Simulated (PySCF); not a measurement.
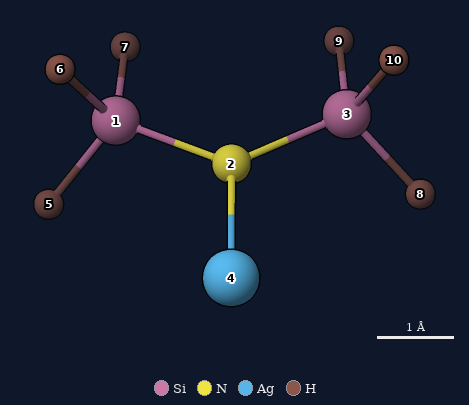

The structure as given in the input (ball-and-stick view, seen at a tilt; atoms are numbered from 1 in the order of the input). Sticks mark near contacts.

**Energy and gradient calculation of AgSi2NH6**

AgSi2NH6, computed with HF/3-21G, RHF (PySCF 2.14.0).

The geometry comes from this level: PBE0-D4/def2-TZVP. Figures and captions count atoms from 1; the log counts them from 0 in places.

## Input (input.py)
```python
# [SiH3][N]([SiH3])[Ag]
from pyscf import gto, scf

mol = gto.Mole()
mol.atom = '''
Si    -0.280246     2.451731    -1.562992
N     -0.873809    -0.414984    -0.220720
Si     1.058814    -2.222318     1.615338
Ag    -4.568791    -1.594740    -0.398921
H     -1.226621     2.570217    -4.220892
H     -1.521419     4.610554    -0.225066
H      2.495005     2.957421    -1.589071
H      0.927289    -4.948626     0.892140
H      3.733343    -1.364760     1.349642
H      0.413472    -2.140871     4.366212
'''
mol.unit = 'bohr'
mol.verbose = 4
mol.max_memory = 1860
mol.basis = '3-21g'
mol.charge = 0
mol.build()

mf = scf.RHF(mol)
mf.conv_tol = 1e-10
mf.kernel()
if not mf.converged:
    mf = mf.newton().run(mf.mo_coeff, mf.mo_occ)

e_tot = mf.e_tot
print('E = %.10f Eh' % e_tot)
grad = mf.nuc_grad_method().kernel()
mf.analyze()
```

Launched with:
```bash
OMP_NUM_THREADS=1 python input.py
```

## Log
```
PySCF version 2.14.0

[INPUT] num. atoms = 10
[INPUT] num. electrons = 88
[INPUT] charge = 0
[INPUT] spin (= nelec alpha-beta = 2S) = 0
[INPUT] symmetry False subgroup None
[INPUT] Mole.unit = bohr
[INPUT] Symbol           X                Y                Z      unit          X                Y                Z       unit  Magmom
[INPUT]  1 Si    -0.148299796651   1.297400172506  -0.827099747250 AA   -0.280246000000   2.451731000000  -1.562992000000 Bohr   0.0
[INPUT]  2 N     -0.462399809497  -0.219600075696  -0.116799993994 AA   -0.873809000000  -0.414984000000  -0.220720000000 Bohr   0.0
[INPUT]  3 Si     0.560300239403  -1.176000041017   0.854800057533 AA    1.058814000000  -2.222318000000   1.615338000000 Bohr   0.0
[INPUT]  4 Ag    -2.417700078656  -0.843900065343  -0.211099902157 AA   -4.568791000000  -1.594740000000  -0.398921000000 Bohr   0.0
[INPUT]  5 H     -0.649099879636   1.360100263519  -2.233599856155 AA   -1.226621000000   2.570217000000  -4.220892000000 Bohr   0.0
[INPUT]  6 H     -0.805100263061   2.439800106516  -0.119099798153 AA   -1.521419000000   4.610554000000  -0.225066000000 Bohr   0.0
[INPUT]  7 H      1.320299787131   1.564999796296  -0.840900159734 AA    2.495005000000   2.957421000000  -1.589071000000 Bohr   0.0
[INPUT]  8 H      0.490700206737  -2.618700104566   0.472100156950 AA    0.927289000000  -4.948626000000   0.892140000000 Bohr   0.0
[INPUT]  9 H      1.975600036148  -0.722199890375   0.714199789300 AA    3.733343000000  -1.364760000000   1.349642000000 Bohr   0.0
[INPUT] 10 H      0.218799959754  -1.132900144720   2.310499888445 AA    0.413472000000  -2.140871000000   4.366212000000 Bohr   0.0

nuclear repulsion = 489.56991867374
number of shells = 45
number of NR pGTOs = 168
number of NR cGTOs = 83
basis = 3-21g
ecp = {}

******** <class 'pyscf.scf.hf.RHF'> ********
method = RHF
initial guess = minao
damping factor = 0
level_shift factor = 0
DIIS = <class 'pyscf.scf.diis.CDIIS'>
diis_start_cycle = 1
diis_space = 8
diis_damp = 0
SCF conv_tol = 1e-10
SCF conv_tol_grad = None
SCF max_cycles = 50
direct_scf = True
direct_scf_tol = 1e-13
Set gradient conv threshold to 1e-05
Initial guess from minao.
init E= -5795.7744090186
  HOMO = -0.281360848034514  LUMO = -0.0866382842938132  gap/eV = 5.29867
cycle= 1 E= -5805.86008963935  delta_E= -10.1  |g|= 0.493  |ddm|= 2.76
  HOMO = -0.239937709111253  LUMO = -0.00324204201244749  gap/eV = 6.44082
cycle= 2 E= -5805.8970519021  delta_E= -0.037  |g|= 0.314  |ddm|= 0.786
  HOMO = -0.321305054846637  LUMO = -0.0111954590289689  gap/eV = 8.43851
cycle= 3 E= -5805.91849054766  delta_E= -0.0214  |g|= 0.0517  |ddm|= 0.326
  HOMO = -0.31045558663796  LUMO = -0.00997097043238337  gap/eV = 8.17660
cycle= 4 E= -5805.91942227104  delta_E= -0.000932  |g|= 0.017  |ddm|= 0.0975
  HOMO = -0.312525046887759  LUMO = -0.0095100385466953  gap/eV = 8.24546
cycle= 5 E= -5805.91952494126  delta_E= -0.000103  |g|= 0.00402  |ddm|= 0.0291
  HOMO = -0.312439913489967  LUMO = -0.00950519004324457  gap/eV = 8.24327
cycle= 6 E= -5805.91953687167  delta_E= -1.19e-05  |g|= 0.00108  |ddm|= 0.0119
  HOMO = -0.312387523761436  LUMO = -0.00947113990708104  gap/eV = 8.24277
cycle= 7 E= -5805.91953850625  delta_E= -1.63e-06  |g|= 0.000329  |ddm|= 0.00434
  HOMO = -0.312440848545266  LUMO = -0.00945832958642212  gap/eV = 8.24457
cycle= 8 E= -5805.91953870062  delta_E= -1.94e-07  |g|= 0.000104  |ddm|= 0.00145
  HOMO = -0.312442994398626  LUMO = -0.00945719613112006  gap/eV = 8.24466
cycle= 9 E= -5805.91953872533  delta_E= -2.47e-08  |g|= 2.94e-05  |ddm|= 0.000555
  HOMO = -0.312452740606546  LUMO = -0.00945703675080667  gap/eV = 8.24493
cycle= 10 E= -5805.9195387269  delta_E= -1.57e-09  |g|= 8.27e-06  |ddm|= 0.00014
  HOMO = -0.312455064007876  LUMO = -0.0094567150706153  gap/eV = 8.24501
cycle= 11 E= -5805.91953872697  delta_E= -7.55e-11  |g|= 1.66e-06  |ddm|= 4.03e-05
  HOMO = -0.312455042054478  LUMO = -0.00945657565034086  gap/eV = 8.24501
```

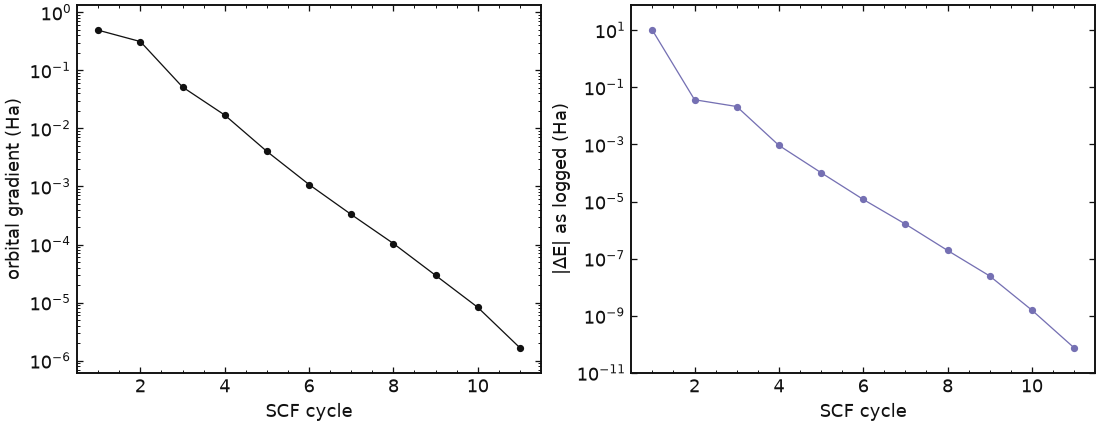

Convergence of the self-consistent field: orbital gradient and size of the energy change against the SCF cycle. The residual falls at every step.

```
Extra cycle  E= -5805.91953872702  delta_E= -4.37e-11  |g|= 8.94e-07  |ddm|= 3.89e-06
converged SCF energy = -5805.91953872702
E = -5805.9195387270 Eh

******** <class 'pyscf.grad.rhf.Gradients'> for <class 'pyscf.scf.hf.RHF'> ********
unit = Eh/Bohr
--------------- RHF gradients ---------------
         x                y                z
0 Si    -0.0044763634    -0.0037679290     0.0030810825
1 N    -0.0098389168    -0.0044310870    -0.0024201577
2 Si    -0.0061958756     0.0020960852    -0.0009195012
3 Ag     0.0288551287     0.0098665226     0.0023545123
4 H     0.0002459990    -0.0030548298     0.0027077923
5 H     0.0005433593    -0.0040188251     0.0007242765
6 H    -0.0020395276    -0.0050804810     0.0024965836
7 H    -0.0015946546     0.0034064838    -0.0016631100
8 H    -0.0043213446     0.0029527644    -0.0029585206
9 H    -0.0011778044     0.0020312960    -0.0034029578
----------------------------------------------
**** SCF Summaries ****
Total Energy =                       -5805.919538727016516
Nuclear Repulsion Energy =             489.569918673739551
One-electron Energy =                -9012.478526297776625
Two-electron Energy =                 2716.989068897020843
Two-electron Coulomb Energy =         2910.149972189689379
DFT Exchange-Correlation Energy =     -193.160903292668536
HOMO-LUMO gap [eV] =                     8.245008232790990
**** MO energy ****
MO #1   energy= -908.397993691986  occ= 2
MO #2   energy= -134.386970056947  occ= 2
MO #3   energy= -124.394650754971  occ= 2
MO #4   energy= -124.394399879875  occ= 2
MO #5   energy= -124.393195112794  occ= 2
MO #6   energy= -68.2804057586461  occ= 2
MO #7   energy= -68.2803436019156  occ= 2
MO #8   energy= -25.9253869273454  occ= 2
MO #9   energy= -21.6322804585242  occ= 2
MO #10  energy= -21.631419012474   occ= 2
MO #11  energy= -21.6278759785485  occ= 2
MO #12  energy= -15.3904495898978  occ= 2
MO #13  energy= -14.6913332756024  occ= 2
MO #14  energy= -14.6913048724386  occ= 2
MO #15  energy= -14.6881753627029  occ= 2
MO #16  energy= -14.6878840573826  occ= 2
MO #17  energy= -14.6857419124231  occ= 2
MO #18  energy= -6.08514732636434  occ= 2
MO #19  energy= -6.08509235163871  occ= 2
MO #20  energy= -4.181481451552    occ= 2
MO #21  energy= -4.18143824280151  occ= 2
MO #22  energy= -4.18098247741184  occ= 2
MO #23  energy= -4.18097010748351  occ= 2
MO #24  energy= -4.18062361094255  occ= 2
MO #25  energy= -4.18056785715779  occ= 2
MO #26  energy= -4.00157641192868  occ= 2
MO #27  energy= -2.58023830821704  occ= 2
MO #28  energy= -2.57875942015825  occ= 2
MO #29  energy= -2.578259912767    occ= 2
MO #30  energy= -1.02872078014495  occ= 2
MO #31  energy= -0.712770158696831 occ= 2
MO #32  energy= -0.649972681000209 occ= 2
MO #33  energy= -0.555825348419717 occ= 2
MO #34  energy= -0.551171413713088 occ= 2
MO #35  energy= -0.550104498277342 occ= 2
MO #36  energy= -0.54375807384359  occ= 2
MO #37  energy= -0.543559068986041 occ= 2
MO #38  energy= -0.481948279245256 occ= 2
MO #39  energy= -0.474540390981919 occ= 2
MO #40  energy= -0.462496461988401 occ= 2
MO #41  energy= -0.442641659319901 occ= 2
MO #42  energy= -0.42933988687314  occ= 2
MO #43  energy= -0.335934660852434 occ= 2
MO #44  energy= -0.312455042054478 occ= 2
MO #45  energy= -0.00945657565034086 occ= 0
MO #46  energy= 0.0574833326256586 occ= 0
MO #47  energy= 0.058899957454551  occ= 0
MO #48  energy= 0.105316553019605  occ= 0
MO #49  energy= 0.189370588588234  occ= 0
MO #50  energy= 0.214451341047835  occ= 0
MO #51  energy= 0.220688788031859  occ= 0
MO #52  energy= 0.237179422101953  occ= 0
MO #53  energy= 0.243177338567955  occ= 0
MO #54  energy= 0.276461689571768  occ= 0
MO #55  energy= 0.284724875112941  occ= 0
MO #56  energy= 0.289227257624995  occ= 0
MO #57  energy= 0.305025725934888  occ= 0
MO #58  energy= 0.338866862924471  occ= 0
MO #59  energy= 0.382389858597703  occ= 0
MO #60  energy= 0.443710723216802  occ= 0
MO #61  energy= 0.499844568488993  occ= 0
MO #62  energy= 0.534594775521488  occ= 0
MO #63  energy= 0.534958097523101  occ= 0
MO #64  energy= 0.542557940063535  occ= 0
MO #65  energy= 0.588672365835764  occ= 0
MO #66  energy= 0.589624868051055  occ= 0
MO #67  energy= 0.709477971973898  occ= 0
MO #68  energy= 0.785924637789272  occ= 0
MO #69  energy= 1.34023389382165   occ= 0
MO #70  energy= 1.365369918226     occ= 0
MO #71  energy= 1.39255437793558   occ= 0
MO #72  energy= 1.41147854203211   occ= 0
MO #73  energy= 1.43040199208624   occ= 0
MO #74  energy= 1.43698803329857   occ= 0
MO #75  energy= 1.49740654812263   occ= 0
MO #76  energy= 1.58756845858074   occ= 0
MO #77  energy= 1.60599123781718   occ= 0
MO #78  energy= 1.6286780315175    occ= 0
MO #79  energy= 1.7135562107006    occ= 0
MO #80  energy= 1.73070800341313   occ= 0
MO #81  energy= 1.88969396303553   occ= 0
MO #82  energy= 1.95773186522274   occ= 0
MO #83  energy= 2.74384992128569   occ= 0
 ** Mulliken pop on meta-lowdin orthogonal AOs  **
 ** Mulliken pop  **
pop of  0 Si 1s           1.99999
pop of  0 Si 2s           1.99975
pop of  0 Si 3s           1.00203
pop of  0 Si 4s           0.00313
pop of  0 Si 2px          1.99976
pop of  0 Si 2py          1.99972
pop of  0 Si 2pz          1.99980
pop of  0 Si 3px          0.83555
pop of  0 Si 3py          0.66902
pop of  0 Si 3pz          0.79331
pop of  0 Si 4px          0.01020
pop of  0 Si 4py          0.01156
pop of  0 Si 4pz          0.01313
pop of  1 N 1s            1.99975
pop of  1 N 2s            1.43227
pop of  1 N 3s            0.00345
pop of  1 N 2px           1.51250
pop of  1 N 2py           1.44342
pop of  1 N 2pz           1.59026
pop of  1 N 3px           0.01923
pop of  1 N 3py           0.01058
pop of  1 N 3pz           0.01634
pop of  2 Si 1s           1.99999
pop of  2 Si 2s           1.99975
pop of  2 Si 3s           1.00203
pop of  2 Si 4s           0.00313
pop of  2 Si 2px          1.99973
pop of  2 Si 2py          1.99976
pop of  2 Si 2pz          1.99979
pop of  2 Si 3px          0.76174
pop of  2 Si 3py          0.76636
pop of  2 Si 3pz          0.76978
pop of  2 Si 4px          0.01070
pop of  2 Si 4py          0.01032
pop of  2 Si 4pz          0.01387
pop of  3 Ag 1s           2.00000
pop of  3 Ag 2s           1.99998
pop of  3 Ag 3s           1.99986
pop of  3 Ag 4s           1.99912
pop of  3 Ag 5s           0.31709
pop of  3 Ag 6s           0.00637
pop of  3 Ag 2px          1.99999
pop of  3 Ag 2py          1.99999
pop of  3 Ag 2pz          2.00000
pop of  3 Ag 3px          1.99996
pop of  3 Ag 3py          1.99995
pop of  3 Ag 3pz          1.99995
pop of  3 Ag 4px          1.99909
pop of  3 Ag 4py          1.99903
pop of  3 Ag 4pz          1.99908
pop of  3 Ag 5px          0.02652
pop of  3 Ag 5py          0.01054
pop of  3 Ag 5pz          0.01435
pop of  3 Ag 6px          0.00500
pop of  3 Ag 6py          0.00154
pop of  3 Ag 6pz          0.00208
pop of  3 Ag 3dxy         1.99997
pop of  3 Ag 3dyz         1.99999
pop of  3 Ag 3dz^2        1.99998
pop of  3 Ag 3dxz         1.99998
pop of  3 Ag 3dx2-y2      1.99996
pop of  3 Ag 4dxy         1.98163
pop of  3 Ag 4dyz         1.99782
pop of  3 Ag 4dz^2        1.98526
pop of  3 Ag 4dxz         1.99476
pop of  3 Ag 4dx2-y2      1.96919
pop of  3 Ag 5dxy         0.00065
pop of  3 Ag 5dyz         0.00072
pop of  3 Ag 5dz^2        0.00066
pop of  3 Ag 5dxz         0.00089
pop of  3 Ag 5dx2-y2      0.00067
pop of  4 H 1s            1.16580
pop of  4 H 2s            0.00286
pop of  5 H 1s            1.17224
pop of  5 H 2s            0.00375
pop of  6 H 1s            1.14620
pop of  6 H 2s            0.00250
pop of  7 H 1s            1.16578
pop of  7 H 2s            0.00286
pop of  8 H 1s            1.14621
pop of  8 H 2s            0.00250
pop of  9 H 1s            1.17222
pop of  9 H 2s            0.00375
 ** Mulliken atomic charges  **
charge of    0Si =      0.66306
charge of    1N =     -1.02782
charge of    2Si =      0.66305
charge of    3Ag =      0.68839
charge of    4H =     -0.16867
charge of    5H =     -0.17599
charge of    6H =     -0.14870
charge of    7H =     -0.16865
charge of    8H =     -0.14871
charge of    9H =     -0.17597
Dipole moment(X, Y, Z, Debye): -6.63822, -2.14801, -0.36049
```

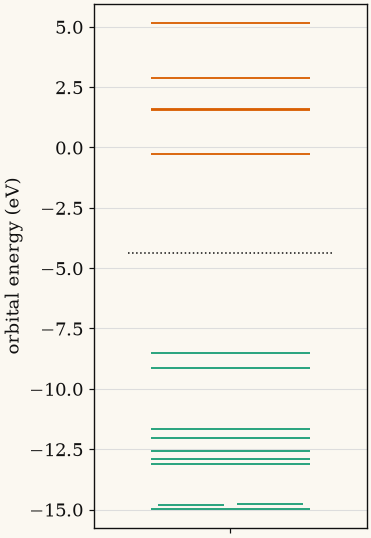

Orbital energies near the frontier; the dotted line parts filled from empty levels, and levels within 0.02 eV of each other stand side by side. Highest filled −8.50 eV, lowest empty −0.26 eV, 8.24 eV apart.

## Summary

| quantity | value |
| --- | --- |
| outcome | converged |
| total energy | −5805.919539 hartree |
| basis functions | 83 |
| largest force | 1.573 eV/Å |
| HOMO | −8.50 eV |
| LUMO | −0.26 eV |
| dipole moment | 6.99 D |
| hardware | 1 thread of Intel Xeon @ 2.70GHz, 189 GiB of memory available, shared host |
| wall time | 7.5 s |
| peak memory | 0.17 GiB |

## Notes

The record of the run, not the program, notes: no relativistic term for heavy atoms.
